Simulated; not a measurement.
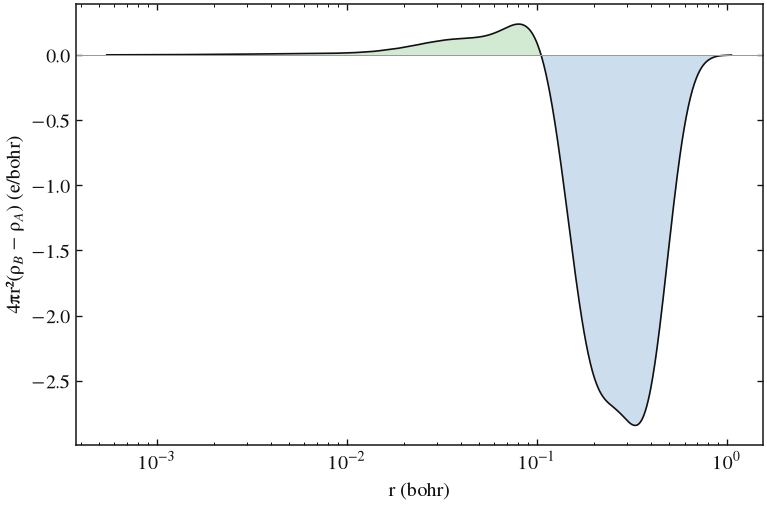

Two charge states of uranium were computed: U⁴²⁺ in [Kr] 4d10 4f4; U⁴¹⁺ in [Kr] 4d10 4f5. Theory: scalar-relativistic Kohn-Sham, BLYP, spin-unpolarised, spherical densities, finite nucleus (computed with the in-house radial solver).

The plot shows the radial density of run B less that of run A; on the logarithmic r axis, areas aren't charges.

Assign A and B and describe the change of the density.

Answer. A is U⁴¹⁺ in [Kr] 4d10 4f5; B is U⁴²⁺ in [Kr] 4d10 4f4. B holds hardly more charge than A anywhere and 1.0 electrons fewer where it is negative (most at r = 0.33 bohr), a net change of −1. The energy of B less that of A is 1910 eV.

Cost: two timed runs behind this took 0.15 s of wall time each, on one thread (processor not recorded).
